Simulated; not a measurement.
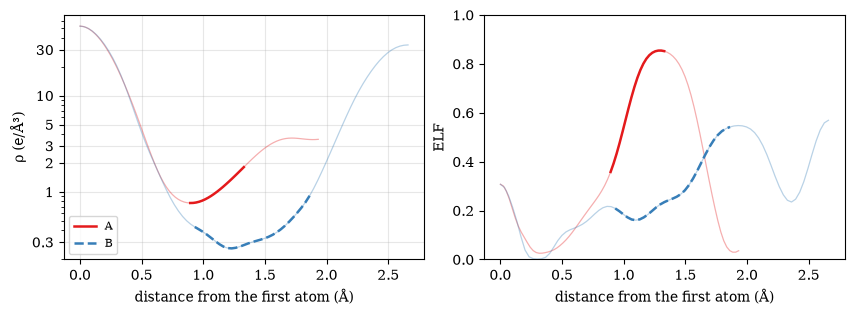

Figure 1: GaAs$_{3}$N$_{4}$. Valence charge density (pseudo) and ELF along straight lines between neighbouring atoms. Thin, pale parts lie inside the atomic spheres.

Space group P-43m; a cell that goes back to a database of computed crystals (as listed there, or changed since), not necessarily the ambient phase; started from the VCu3S4-215 prototype, which need not be the ambient phase.

Theory: DFT, r2SCAN+rVV10, plane waves, PAW.

In a PAW calculation such maps are meaningful between the atoms, not at the nuclei.

Input

```
crystal:
  lattice:
    - [5.3136706329, 0.0, 0.0]
    - [0.0, 5.3136706329, 0.0]
    - [0.0, 0.0, 5.3136706329]
  atoms:
    - { symbol: Ga, position: [0.0, 0.0, 0.0] }
    - { symbol: As, position: [0.0, 0.5, 0.0] }
    - { symbol: As, position: [0.0, 0.0, 0.5] }
    - { symbol: As, position: [0.5, 0.0, 0.0] }
    - { symbol: "N", position: [0.7899562214, 0.2100437786, 0.7899562214] }
    - { symbol: "N", position: [0.2100437786, 0.7899562214, 0.7899562214] }
    - { symbol: "N", position: [0.7899562214, 0.7899562214, 0.2100437786] }
    - { symbol: "N", position: [0.2100437786, 0.2100437786, 0.2100437786] }
kpoints:
  mp_grid: { grid: [4, 4, 4] }
hamiltonian:
  xc: r2scan
  dispersion: rvv10
scf:
  occupations: { method: fermi_dirac, width: 0.03 }
relax:
  f_tol: 0.01
  cell: {}
  max_steps: 120
output:
  write_density: true
  write_potential: true
  elf: true
  volumetric_format: npy
```

Command:

```sh
dft run input.yaml --threads 4 --pin off --max-ram 4608MiB --backend cpu --events-out ev --progress --plain --runs-dir out
```

Below, planes, directions and counts refer to the conventional cell (a = 5.32 Å, b = 5.32 Å, c = 5.32 Å, α = 90.00°, β = 90.00°, γ = 90.00°).

The fields are those of the run's last geometry, not of the input's.

### Which curve belongs to which contact (Ga–As and Ga–N)? The first atom named is at distance zero.

Curve A: Ga–N (1.93 Å): ρ at the midpoint is about 0.79 e/Å³; the ELF peaks at about 0.85 in the valence shell of N, 0.6 Å from its nucleus, and is about 0.50 at the midpoint. Curve B: Ga–As (2.66 Å): ρ at the midpoint is about 0.28 e/Å³; the ELF is about 0.25 at the midpoint: no shared electron pair shows on this line.

The r2SCAN+rVV10 relaxation behind this (8 atoms in its input) took 18 s of wall time on 4 threads of Arm Neoverse V1, with a peak memory of 0.87 GiB. The host was shared, and the program was a development build.
